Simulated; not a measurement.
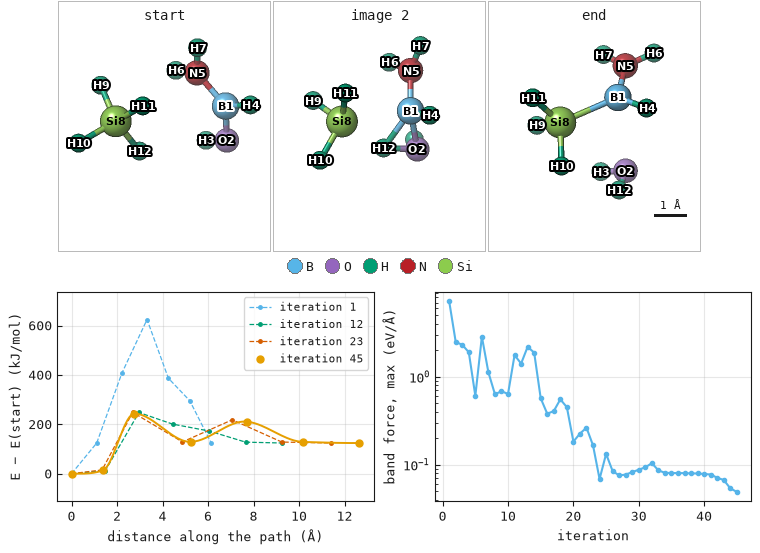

NEB run on BSiNH8O, made up of BNH4O and SiH4. Images are numbered from 0 (start) to 6 (end). The plot follows the band through its iterations. A ball-and-stick model, seen at a tilt.

All numbers below come from RKS PBE0-D4/def2-SVP. Settings: 5 movable images; climbing image; force threshold 0.05 eV/Å; iteration limit 52; starting path through a guess of the saddle point.

Q: Judge this run.

A: The run is converged, with reservations. The band converged in 45 iterations. The largest component of the band force went from 7.2 to 0.049 eV/Å. The climbing image converged on the top of the path. Its vibrational analysis gives one imaginary mode (1314i cm⁻¹), as a transition state must have. The first iteration put the highest image at 624.4 kJ/mol. The highest point, image 2, lies 243.1 kJ/mol above the start and 118.8 kJ/mol above the end; the end is at +124.3 kJ/mol relative to the start. The profile has 2 maxima (images 2, 4) with a dip at image 3 (+128.9 kJ/mol), so the process runs in steps.

Limits of the set-up: the start holds two separate molecules, 2.8 Å apart at their closest, whose relative position is a soft coordinate.

The run took 15 min on 2 threads of Intel(R) Xeon(R) Platinum 8259CL CPU @ 2.50GHz (Skylake/Cascade Lake), with other jobs on the host, peak memory 0.23 GiB.
